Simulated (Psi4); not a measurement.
# SiCNCl2F (SMILES N#C[Si](F)(Cl)Cl) at B3LYP/6-31G(d) (Cartesian functions)

Aim: the energy change on altering one bond length of SiCNCl2F at B3LYP/6-31G* (Cartesian functions), from 2 runs. 

The results are computed with Psi4 1.11.

6 further runs of the same task are left out: 6 that didn't finish. Runs told in other sessions of the task aren't counted.

## (1) The structure to begin with

SiCNCl2F has 6 atoms, charge 0, and is taken as a singlet. SMILES: `N#C[Si](F)(Cl)Cl`. The coordinates come from a PBE0-D4/def2-TZVP relaxation.

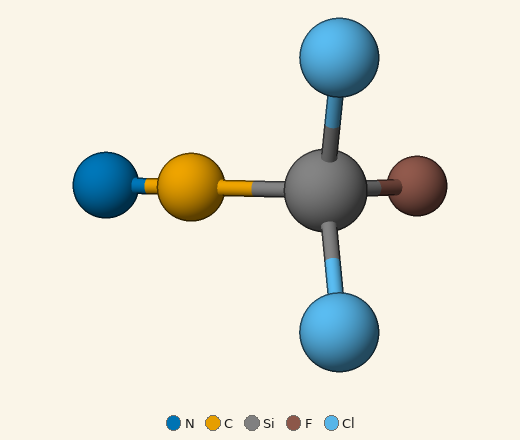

Viewed from a chosen angle; nitrogen blue, carbon amber, silicon grey, fluorine brown, chlorine blue.

## (2) A single-point energy at B3LYP/6-31G(d) (Cartesian functions)

input.json

```json
{
  "schema_name": "qcschema_input",
  "schema_version": 1,
  "molecule": {
    "schema_name": "qcschema_molecule",
    "schema_version": 2,
    "symbols": ["N", "C", "Si", "F", "Cl", "Cl"],
    "geometry": [3.31193401, -2.57191726, 2.10553285, 1.74440619, -1.44242795, 1.10719054, -0.72168641, 0.3974094, -0.4712977, -2.78073199, -1.51537138, -1.43392418, 0.79916518, 2.22439662, -3.4251286, -2.2735295, 2.78677912, 2.03013278],
    "molecular_charge": 0,
    "molecular_multiplicity": 1,
    "fix_symmetry": "c1",
    "fix_com": true,
    "fix_orientation": true
  },
  "driver": "energy",
  "model": {
    "method": "b3lyp",
    "basis": "6-31G*"
  },
  "keywords": {
    "puream": false,
    "e_convergence": 1e-09,
    "d_convergence": 1e-08,
    "scf_type": "pk",
    "dft_radial_points": 99,
    "dft_spherical_points": 590
  }
}
```

Command:

```bash
$ psi4 --qcschema input.json -n 1 --memory 2200MB
```

stdout:

```text
[...]
  Running in c1 symmetry.
[...]
  Nuclear repulsion =  414.637220101123148
[...]
  Multiplicity = 1
[...]
  Nalpha       = 35
  Nbeta        = 35
[...]
    Number of basis functions: 102
[...]
   @RKS iter   1: -1402.57423106749593   -2.12169e-01   5.83089e-03 ADIIS/DIIS
[...]
   @RKS iter  12: -1402.73284182398334    2.04636e-12   2.82197e-09 DIIS
[...]
    Orbital Energies [Eh]
    ---------------------
    Doubly Occupied:
       1A   -101.585592     2A   -101.585575     3A    -66.295191
       4A    -24.750975     5A    -14.379973     6A    -10.244426
       7A     -9.505761     8A     -9.505740     9A     -7.267200
      10A     -7.267177    11A     -7.260666    12A     -7.260645
      13A     -7.260568    14A     -7.260547    15A     -5.432246
      16A     -3.792269    17A     -3.792055    18A     -3.790552
      19A     -1.245676    20A     -0.940265    21A     -0.896583
      22A     -0.870967    23A     -0.634385    24A     -0.549521
      25A     -0.508490    26A     -0.505396    27A     -0.464105
      28A     -0.443079    29A     -0.400721    30A     -0.395595
      31A     -0.388074    32A     -0.381702    33A     -0.370063
      34A     -0.366972    35A     -0.360253
[...]
  @RKS Final Energy: -1402.73284182398334
   => Energetics <=
    Nuclear Repulsion Energy =            414.6372201011231482
    One-Electron Energy =               -2761.2092215476368438
    Two-Electron Energy =                1024.6855499265516301
    DFT Exchange-Correlation Energy =     -80.8463903040213410
    Empirical Dispersion Energy =           0.0000000000000000
    VV10 Nonlocal Energy =                  0.0000000000000000
    Total Energy =                      -1402.7328418239833354
[...]
 Multipole Moments:
 ------------------------------------------------------------------------------------
     Multipole            Electronic (a.u.)      Nuclear  (a.u.)        Total (a.u.)
 ------------------------------------------------------------------------------------
 L = 1.  Multiply by 2.5417464519 to convert [e a0] to [Debye]
 Dipole X            :         26.0838207          -26.5444159           -0.4605952
 Dipole Y            :        -49.9544767           50.4573882            0.5029116
 Dipole Z            :         21.5258207          -21.8365412           -0.3107205
 Magnitude           :                                                    0.7494099
[...]
```

The result, in JSON:

```text
{
 "driver": "energy",
 "model": {
  "method": "b3lyp",
  "basis": "6-31G*"
 },
 "success": true,
 "return_result": -1402.7328418239833,
 "properties": {
  "calcinfo_nbasis": 102,
  "calcinfo_nmo": 102,
  "calcinfo_nalpha": 35,
  "calcinfo_nbeta": 35,
  "calcinfo_natom": 6,
  "nuclear_repulsion_energy": 414.63722010112315,
  "return_energy": -1402.7328418239833,
  "scf_one_electron_energy": -2761.209221547637,
  "scf_two_electron_energy": 1024.6855499265516,
  "scf_xc_energy": -80.84639030402134,
  "scf_dipole_moment": [-0.4605951639875556, 0.5029115598294354, -0.31072051859848315],
  "scf_total_energy": -1402.7328418239833,
  "scf_iterations": 12
 }
}
```

Run time: 20 s. Hardware: 1 thread of Intel Xeon Platinum 8259CL at 2.50GHz (Skylake/Cascade Lake), shared host; peak memory 1.1 GiB.

## (3) The distorted shape: energy and forces at B3LYP/6-31G(d) (Cartesian functions)

input.inp

```
memory 2200 MB

molecule system {
  0 1
  N      1.108776    -2.134420     2.364648
  C      0.279276    -1.536720     1.836348
  Si    -1.025724    -0.563120     1.001048
  F     -2.115324    -1.575320     0.491648
  Cl     0.422900     1.177100    -1.812500
  Cl    -1.846924     0.701280     2.324748
  units angstrom
  symmetry c1
}

set globals {
  basis 6-31G*
  puream false
  e_convergence 1e-09
  d_convergence 1e-08
  scf_type pk
  dft_radial_points 99
  dft_spherical_points 590
}

gradient("b3lyp")
```

Command:

```bash
$ psi4 -i input.inp -o input.out -n 1
```

input.out:

```text
[...]
  Running in c1 symmetry.
[...]
  Nuclear repulsion =  354.778716981974128
[...]
  Multiplicity = 1
[...]
  Nalpha       = 35
  Nbeta        = 35
[...]
    Number of basis functions: 102
[...]
   @RKS iter   1: -1402.27613266404319   -3.77711e-01   6.71087e-03 DIIS/ADIIS
[...]
   @RKS iter  16: -1402.58040693300131   -9.54969e-12   4.24657e-09 DIIS
[...]
    Orbital Energies [Eh]
    ---------------------
    Doubly Occupied:
       1A   -101.628841     2A   -101.524395     3A    -66.340500
       4A    -24.791424     5A    -14.415442     6A    -10.281967
       7A     -9.547940     8A     -9.435302     9A     -7.309801
      10A     -7.302961    11A     -7.302381    12A     -7.200116
      13A     -7.189706    14A     -7.189699    15A     -5.475667
      16A     -3.836161    17A     -3.835158    18A     -3.833491
      19A     -1.282191    20A     -0.973110    21A     -0.921371
      22A     -0.753304    23A     -0.670296    24A     -0.581789
      25A     -0.539046    26A     -0.527212    27A     -0.491573
      28A     -0.430429    29A     -0.425526    30A     -0.418827
      31A     -0.407893    32A     -0.400837    33A     -0.304703
      34A     -0.284243    35A     -0.284202
[...]
  @RKS Final Energy: -1402.58040693300131
   => Energetics <=
    Nuclear Repulsion Energy =            354.7787169819741280
    One-Electron Energy =               -2640.9296034459130169
    Two-Electron Energy =                 964.2658272057147997
    DFT Exchange-Correlation Energy =     -80.6953476747768690
    Empirical Dispersion Energy =           0.0000000000000000
    VV10 Nonlocal Energy =                  0.0000000000000000
    Total Energy =                      -1402.5804069330013135
[...]
 Multipole Moments:
 ------------------------------------------------------------------------------------
     Multipole            Electronic (a.u.)      Nuclear  (a.u.)        Total (a.u.)
 ------------------------------------------------------------------------------------
 L = 1.  Multiply by 2.5417464519 to convert [e a0] to [Debye]
 Dipole X            :         -2.5040717            1.3493778           -1.1546939
 Dipole Y            :          0.3701581           -0.7856529           -0.4154948
 Dipole Z            :          0.1452101            1.2108191            1.3560292
 Magnitude           :                                                    1.8288710
[...]
  -Total Gradient:
     Atom            X                  Y                   Z
    ------   -----------------  -----------------  -----------------
       1       -0.023270013248     0.016778902260    -0.014968606616
       2        0.020284609917    -0.020264578036     0.021024486270
       3       -0.016201368150    -0.009079165124     0.007185241470
       4        0.005853504891     0.005150782700     0.011980047557
       5        0.013431098861     0.016061220991    -0.025913552674
       6       -0.000102106185    -0.008634981651     0.000691517812
[...]
```

It took 33 s on 1 thread of Intel Xeon Platinum 8259CL at 2.50GHz (Skylake/Cascade Lake), shared host; peak memory 1.1 GiB.

## (4) Results

At B3LYP/6-31G* (Cartesian functions):

| quantity | value |
| --- | --- |
| first shape: total energy | -1402.73284 Eh |
| first shape: dipole moment | 1.90 D |
| first shape: HOMO energy | -9.80 eV |
| first shape: LUMO energy | -1.45 eV |
| first shape: HOMO–LUMO gap | 8.36 eV |
| distorted shape: total energy | -1402.58041 Eh |
| distorted shape: dipole moment | 4.65 D |
| distorted shape: HOMO energy | -7.73 eV |
| distorted shape: LUMO energy | -5.96 eV |
| distorted shape: HOMO–LUMO gap | 1.77 eV |
| distorted shape: largest force on an atom | 1.828 eV/Å |
| energy change with the Si3–Cl5 bond stretched from 2.006 to 3.611 Å | 4.148 eV |

**Reading.** One bond (distorted shape) is far stretched, which a spin-restricted single reference describes badly; a broken-symmetry solution may lie lower. With the Si3–Cl5 bond stretched from 2.006 to 3.611 Å the energy rises by 4.15 eV (96 kcal/mol). The first shape isn't relaxed at this level, so the change isn't measured from a minimum. A restricted reference can't describe the breaking bond well at this length.
